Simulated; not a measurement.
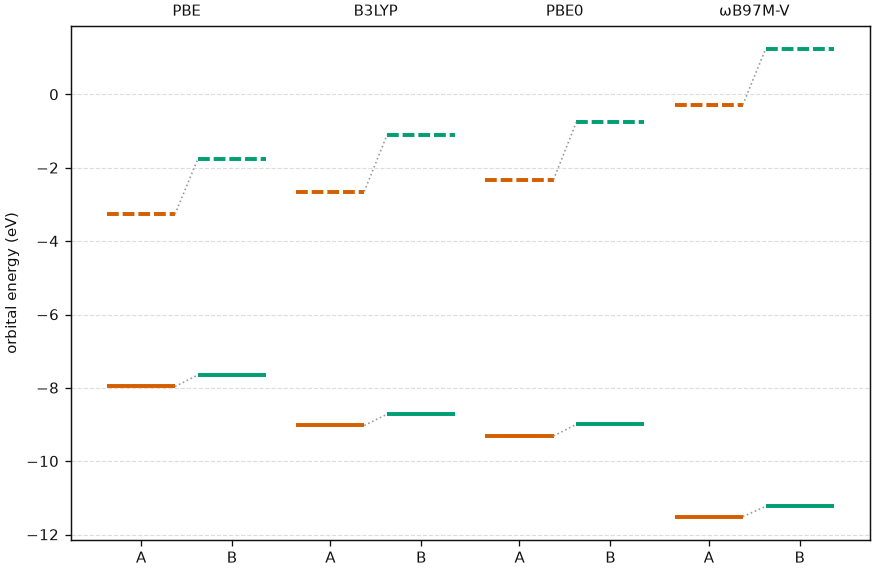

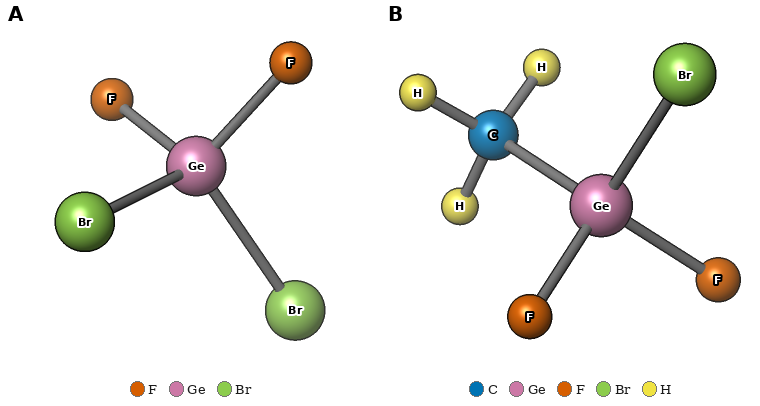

One change: A, GeBr₂F₂ (SMILES [F][Ge]([F])([Br])[Br]), becomes B, CH₃BrF₂Ge (SMILES [CH3][Ge]([F])([F])[Br]). Br on Ge is replaced by CH₃. HOMO (solid) and LUMO (dashed) computed in def2-TZVPP at PBE0-D4/def2-TZVP geometries, both minima by their frequencies, gas phase. Empty levels above zero depend strongly on the basis.

### What does the change do to HOMO and LUMO?

PBE: the HOMO rises by 0.31 eV, the LUMO rises by 1.50 eV, and the separation goes from 4.70 to 5.89 eV. B3LYP: the HOMO rises by 0.31 eV, the LUMO rises by 1.54 eV, and the separation goes from 6.38 to 7.61 eV. PBE0: the HOMO rises by 0.31 eV, the LUMO rises by 1.56 eV, and the separation goes from 6.99 to 8.24 eV. ωB97M-V: the HOMO rises by 0.28 eV, the LUMO rises by 1.51 eV, and the separation goes from 11.23 to 12.47 eV.

### Do the functionals agree on the effect?

They agree on the direction for both levels; the HOMO shift lies between 0.28 and 0.31 eV and the LUMO shift between 1.50 and 1.56 eV, while the separations themselves differ by up to 6.6 eV between functionals.
